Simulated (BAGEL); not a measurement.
# MgH2S (SMILES [MgH][SH]): HF/3-21G (density fitting with qzvpp-jkfit)

What is the energy change on altering one bond length of MgH2S at HF/3-21G (density fitting with qzvpp-jkfit)? 

Program for the calculation: BAGEL 1.2.2.

1 further run of the same task is left out (set aside as unsound or not needed).

## (1) Starting point

MgH2S: 4 atoms, total charge 0, spin state singlet. SMILES: `[MgH][SH]`. The coordinates come from a PBE0-D4/def2-TZVP relaxation.

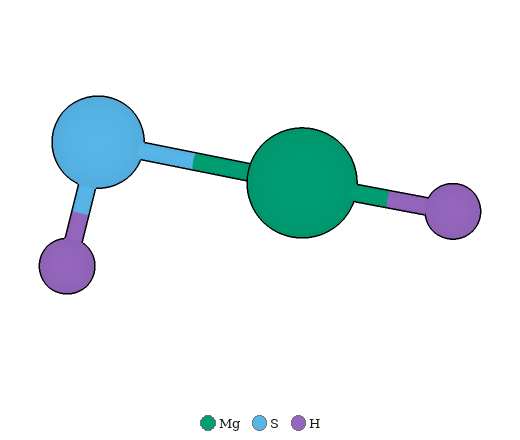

Viewed from a chosen angle; magnesium teal, sulfur blue, hydrogen purple.

## (2) The energy at HF/3-21G (density fitting with qzvpp-jkfit)

job.json

```json
{ "bagel" : [

{
  "title" : "molecule",
  "basis" : "3-21g",
  "df_basis" : "qzvpp-jkfit",
  "angstrom" : "true",
  "geometry" : [
    { "atom" : "Mg", "xyz" : [   -0.036000,   -0.777000,    0.271800 ] },
    { "atom" : "S", "xyz" : [   -0.566100,    1.000300,   -1.081300 ] },
    { "atom" : "H", "xyz" : [    0.342700,   -2.097900,    1.261800 ] },
    { "atom" : "H", "xyz" : [    0.314900,    1.814400,   -0.472700 ] }
  ]
},
{ "title" : "hf", "charge" : 0 },
{ "title" : "print", "file" : "orbitals.molden", "orbitals" : "true" }

]}
```

Started as:

```console
$ BAGEL_NUM_THREADS=1 BAGEL job.json > job.out
```

Standard output:

```text
* using 1 threads per process

  ===============================================================
  ===============================================================

  *** Geometry ***

  { "atom" : "Mg", "xyz" : [     -0.068030,     -1.468317,      0.513628 ] },
  { "atom" : "S", "xyz" : [     -1.069774,      1.890293,     -2.043361 ] },
  { "atom" : "H", "xyz" : [      0.647609,     -3.964456,      2.384456 ] },
  { "atom" : "H", "xyz" : [      0.595075,      3.428719,     -0.893274 ] },

  Number of auxiliary basis functions:      276

  Since a DF basis is specified, we compute 2- and 3-index integrals:
    o Being stored without compression. Storage requirement is 0.002 GB

  Number of basis functions:       30
  Number of electrons      :       30

    * METHOD: MOLECULE                             0.06

  *** RHF ***

  === Nuclear Repulsion ===
    58.8812053004

      * DIIS with orbital gradients will be used.

  === RHF iteration (3-21g) ===
      0       -595.17505758          0.01505039           0.01
      1       -595.21161443          0.00444339           0.01
      2       -595.21526389          0.00110225           0.01
      3       -595.21556825          0.00018440           0.01
      4       -595.21558084          0.00004240           0.01
      5       -595.21558163          0.00000913           0.01
      6       -595.21558167          0.00000097           0.01
      7       -595.21558167          0.00000018           0.01
      8       -595.21558167          0.00000004           0.01
      9       -595.21558167          0.00000001           0.01
     10       -595.21558167          0.00000000           0.01
    * SCF iteration converged.

    * Permanent dipole moment:
           (   -0.482119,     0.355596,    -0.680794) a.u.

    * METHOD: HF                                   0.13

    * METHOD: PRINT                                0.00

  ===============================================================
```

Run time: 0.48 s. Hardware: 1 thread of Intel Xeon Platinum 8259CL at 2.50GHz (Skylake/Cascade Lake), shared host; peak memory 0.08 GiB.

## (3) The distorted shape, same level

job.json

```json
{ "bagel": [

{
  "title": "molecule",
  "basis": "3-21g",
  "df_basis": "qzvpp-jkfit",
  "angstrom": true,
  "geometry": [
    { "atom": "Mg", "xyz": [   -0.740804,   -1.428284,   -0.215083 ] },
    { "atom": "S", "xyz": [   -1.270904,    0.349016,   -1.568183 ] },
    { "atom": "H", "xyz": [   -0.362104,   -2.749184,    0.774917 ] },
    { "atom": "H", "xyz": [    0.314900,    1.814400,   -0.472700 ] }
  ]
},
{ "title": "hf" },
{ "title": "print", "file": "orbitals.molden", "orbitals": true }

]}
```

Started as:

```console
$ BAGEL_NUM_THREADS=1 BAGEL job.json > job.out
```

Standard output:

```text
* using 1 threads per process

  ===============================================================
  ===============================================================

  *** Geometry ***

  { "atom" : "Mg", "xyz" : [     -1.399917,     -2.699066,     -0.406448 ] },
  { "atom" : "S", "xyz" : [     -2.401660,      0.659545,     -2.963436 ] },
  { "atom" : "H", "xyz" : [     -0.684277,     -5.195205,      1.464381 ] },
  { "atom" : "H", "xyz" : [      0.595075,      3.428719,     -0.893274 ] },

  Number of auxiliary basis functions:      276

  Since a DF basis is specified, we compute 2- and 3-index integrals:
    o Being stored without compression. Storage requirement is 0.002 GB

  Number of basis functions:       30
  Number of electrons      :       30

    * METHOD: MOLECULE                             0.06

  *** RHF ***

  === Nuclear Repulsion ===
    55.5920045496

      * DIIS with orbital gradients will be used.

  === RHF iteration (3-21g) ===
      0       -594.98168896          0.02304633           0.01
      1       -595.04085315          0.01677370           0.01
      2       -595.08166458          0.00212996           0.01
      3       -595.08320161          0.00038621           0.01
      4       -595.08325856          0.00013770           0.01
      5       -595.08326629          0.00003952           0.01
      6       -595.08326721          0.00001904           0.01
      7       -595.08326748          0.00000564           0.01
      8       -595.08326750          0.00000080           0.01
      9       -595.08326750          0.00000028           0.01
     10       -595.08326750          0.00000009           0.01
     11       -595.08326750          0.00000002           0.01
     12       -595.08326750          0.00000001           0.01
    * SCF iteration converged.

    * Permanent dipole moment:
           (   -0.211064,     0.550289,    -0.469255) a.u.

    * METHOD: HF                                   0.13

    * METHOD: PRINT                                0.00

  ===============================================================
```

Run time: 0.44 s. Hardware: 1 thread of Intel Xeon Platinum 8259CL at 2.50GHz (Skylake/Cascade Lake), shared host; peak memory 0.08 GiB.

## (4) Outcome

At HF/3-21G (density fitting with qzvpp-jkfit):

| quantity | value |
| --- | --- |
| first shape: total energy | -595.21558 Eh |
| first shape: dipole moment | 2.30 D |
| first shape: HOMO energy | -9.86 eV |
| first shape: LUMO energy | 1.21 eV |
| first shape: HOMO–LUMO gap | 11.07 eV |
| distorted shape: total energy | -595.08327 Eh |
| distorted shape: dipole moment | 1.91 D |
| distorted shape: HOMO energy | -10.09 eV |
| distorted shape: LUMO energy | -0.81 eV |
| distorted shape: HOMO–LUMO gap | 9.28 eV |
| energy change with the S2–H4 bond stretched from 1.345 to 2.421 Å | 3.600 eV |

What this shows: One bond (distorted shape) is far stretched, which a spin-restricted single reference describes badly; a broken-symmetry solution may lie lower. With the S2–H4 bond stretched from 1.345 to 2.421 Å the energy rises by 3.60 eV (347 kJ/mol). The first shape isn't relaxed at this level, so the change isn't measured from a minimum. A restricted reference can't describe the breaking bond well at this length.
